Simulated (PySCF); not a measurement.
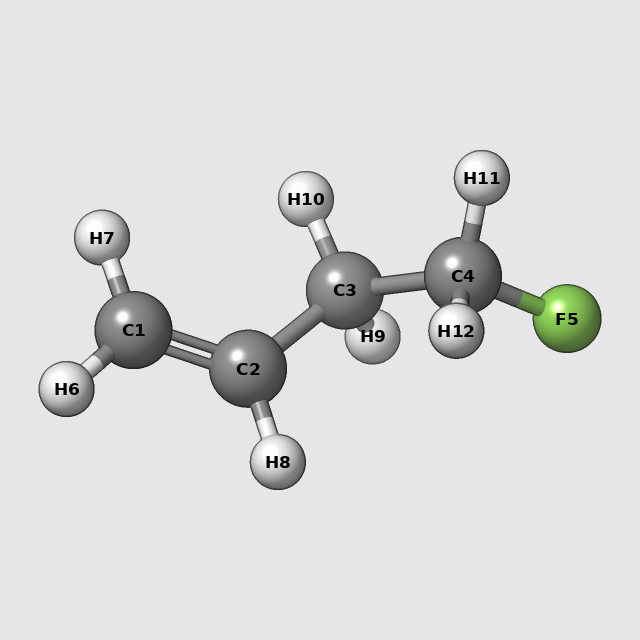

Geometry: an image of a reaction path computed with GFN2-xTB, not a minimum. Method: B3LYP/pcJ-1 indirect spin-spin coupling, non-relativistic, gas phase (PySCF 2.14.0). Isotopes: 13C, 19F, 1H.

Give the spin–spin coupling constants of these pairs, with the number of bonds between them: C4/F5, C3/F5, F5/H11, F5/H12, C2/F5, F5/H9, F5/H10.

```csv
pair,bonds apart,J (Hz)
"C4, F5",1,−225.3
"C3, F5",2,23.3
"F5, H11",2,54.4
"F5, H12",2,54.3
"C2, F5",3,4.3
"F5, H9",3,39.0
"F5, H10",3,10.7
```

Density functionals are unreliable for couplings to fluorine, so those rows may be far off.

The B3LYP/pcJ-1 indirect spin-spin coupling run behind this (12 atoms in its input) needed 19 s (wall time) on one thread of Intel Xeon Platinum 8488C, with a peak memory of 0.84 GiB. The host was shared, so the time is rough.
